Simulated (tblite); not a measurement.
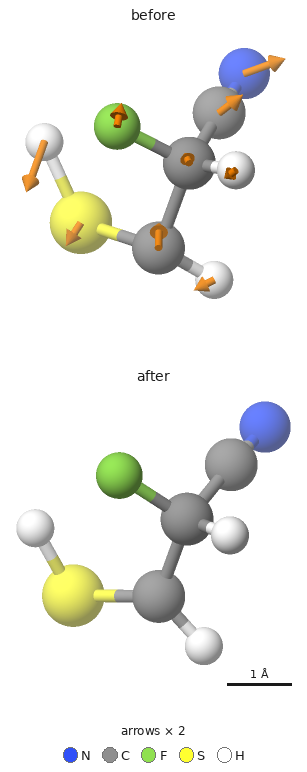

The structure of C$_{3}$H$_{3}$FNS (multiplicity 2) before (top) and after (bottom) a relaxation, at one scale. The orange arrows give the displacements, 2 times their true length.

Style: ball-and-stick. Shown at a tilt.

These are results of GFN2-xTB geometry optimisation, gas phase in tblite, not measurements. 

Summarise the run.

The largest move after the best rigid fit is that of an H atom, 0.51 Å. Largest moves by element: H 0.51 Å, N 0.37 Å, C 0.32 Å, S 0.22 Å, F 0.21 Å. Near-neighbour distances that change, for instance: C–S 1.836 → 1.714 Å, H–S 1.421 → 1.337 Å, C–C 1.537 → 1.487 Å, C–H 1.105 → 1.074 Å. Among the angles between lasting bonds that change: C–C–S 106.8° → 122.0°, C–S–H 109.8° → 96.2°, C–C–H 107.1° → 118.5°. After 62 geometry steps the energy has fallen by 71.4 kJ/mol. Cost: 0.19 s on 1 thread of Arm Neoverse V2 (shared host).
